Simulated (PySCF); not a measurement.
# GeI (charge +1): what the fields show

```xyz
2

Ge    0.0000    0.0000   -1.5204
I     0.0000    0.0000    0.8856
```

Core potentials replace the inner electrons of I.

Level of theory: PySCF 2.14.0, PBE0/def2-TZVPPD, non-relativistic Hamiltonian with scalar-relativistic core potentials where named, at a bond length of 2.406 Å.

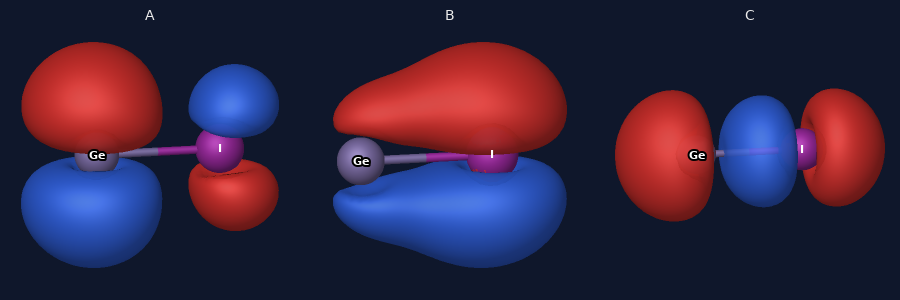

Figure 1. Three frontier orbitals, each drawn at the value that holds 80 % of its norm (red and blue are the two phases), in no order; of a degenerate pair one member is drawn.

Q: Name the orbitals and rank them from lowest to highest energy.

A: Orbital C: σ, occupied, −14.49 eV; shared between the atoms (Ge 50 %, I 50 %).
Orbital B: π, occupied, −14.22 eV; mainly on I (85 %).
Orbital A: π, empty, −9.08 eV; mainly on Ge (85 %).

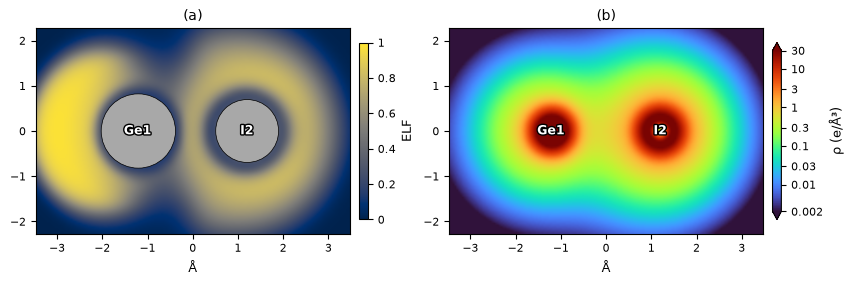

Figure 2. (a) electron localisation function; (b) electron density on a plane that holds the molecular axis. Grey discs cover the atomic cores in the ELF map.

Q: Read the bonding off the picture.

A:
- The plane passes through Ge and I nuclei.
- Ge–I (2.41 Å): ρ is about 0.69 e/Å³ halfway; the ELF peaks at about 0.70 in the valence shell of I, 1.2 Å from its nucleus, and is about 0.70 at the midpoint.
- The ELF also peaks beside I2, away from the bonds: lone-pair regions.

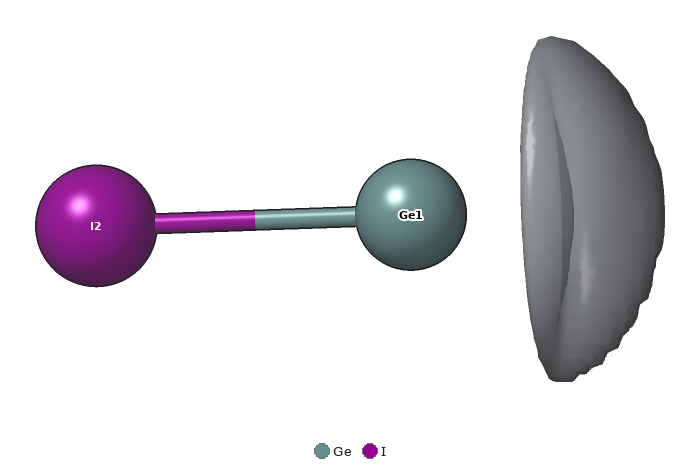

Figure 3. Isosurface of the electron localisation function at 0.9 (grey), seen from one side. Core shells and regions of very low density are left out.

Q: Identify the bonds, lone pairs and shells in this picture.

A: The ELF exceeds this value in one lobe on Ge, pointing away from the bonds (lone pairs).
